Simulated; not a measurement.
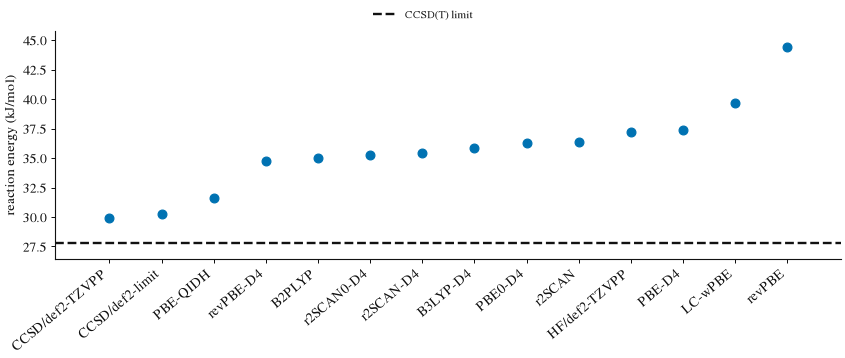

Electronic reaction energy of C₂H₆BF (CBCF) + CH₂BrI (BrCI) → C₂H₃BrFI (FCC(Br)I) + CH₅B (BC) (SMILES in brackets) at several levels (functionals in def2-TZVPP unless a basis is named), isolated molecules at PBE0-D4 triple-zeta geometries, minima by their frequencies, no zero-point or thermal terms. The line is frozen-core CCSD(T) at the basis limit (MP2 extrapolated from triple and quadruple zeta, plus CCSD(T) less MP2 in a smaller set). PBE-QIDH and B2PLYP hold a correlation term that converges slowly with the basis, so part of the distance to the limit is basis error. No dispersion term is added to PBE-QIDH, B2PLYP, r2SCAN, LC-wPBE and revPBE. The distance of CCSD/def2-TZVPP to the limit includes basis error. Core potentials past Kr.

Question: What do zero-point energy and temperature add?

Answer: Zero-point change −3.2 kJ/mol; at 298.15 K and 1 bar the CCSD(T) limit plus thermal terms gives an enthalpy of reaction of 25.2 and a free energy of 29.4 kJ/mol (harmonic PBE0-D4 modes, ideal gas).

Question: Give the values.

Answer:
| level | kJ/mol | less CCSD(T) limit |
| --- | --- | --- |
| CCSD/def2-TZVPP | 29.9 | 2.1 |
| CCSD/def2-limit | 30.2 | 2.4 |
| PBE-QIDH | 31.6 | 3.8 |
| revPBE-D4 | 34.8 | 7.0 |
| B2PLYP | 35.0 | 7.2 |
| r2SCAN0-D4 | 35.3 | 7.5 |
| r2SCAN-D4 | 35.4 | 7.6 |
| B3LYP-D4 | 35.9 | 8.0 |
| PBE0-D4 | 36.3 | 8.5 |
| r2SCAN | 36.3 | 8.5 |
| HF/def2-TZVPP | 37.2 | 9.4 |
| PBE-D4 | 37.3 | 9.5 |
| LC-wPBE | 39.7 | 11.9 |
| revPBE | 44.4 | 16.6 |
| CCSD(T) limit | 27.8 | 0.0 |

Note: no scalar relativity up to krypton; outer-core shells are correlated without core-valence functions, which makes the correlated values less sure; spin-orbit coupling is left out, and with I it can shift these values; one conformer of each flexible molecule.
